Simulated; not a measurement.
# CdF₂: infrared and Raman lines

A single layer of CdF₂ with a hexagonal cell, 1.9 Å from its lowest to its highest nuclei, with a = 3.439 Å in the plane. Zone-centre modes computed with LDA by linear response (a plane-wave cutoff of 420 eV and 12 × 12 × 1 k-points). Each line is drawn with a width of 10 cm⁻¹, chosen for the plot; the lines are those of transverse modes.

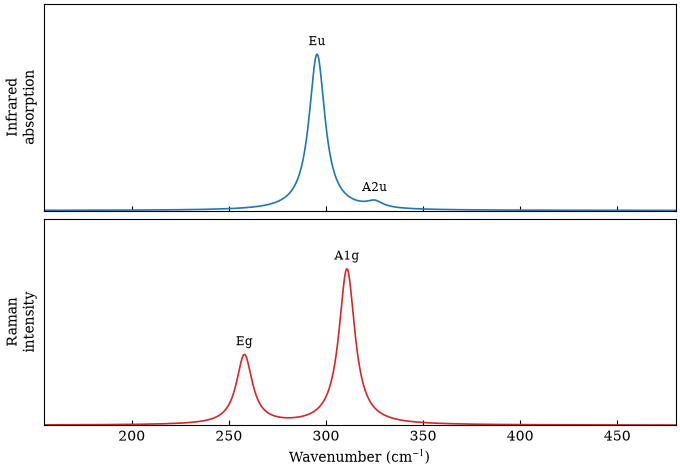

Of the 9 modes at the zone centre three are acoustic. The other 6 lie at four frequencies. The strongest infrared line is the Eu one at 295.4 cm⁻¹. The strongest Raman line is the A1g one at 310.8 cm⁻¹. The crystal has a centre of inversion, so no mode shows in both spectra. Away from the zone centre this structure has imaginary frequencies with LDA, so it isn't stable at this level.

Measured cost: 2.5 min on 8 threads of Intel Xeon Platinum 8488C (Sapphire Rapids), shared host (DFPT phonons and Raman tensors, LDA, CdF2, 3 atoms, k-mesh 12×12×1, cutoff 420 eV).
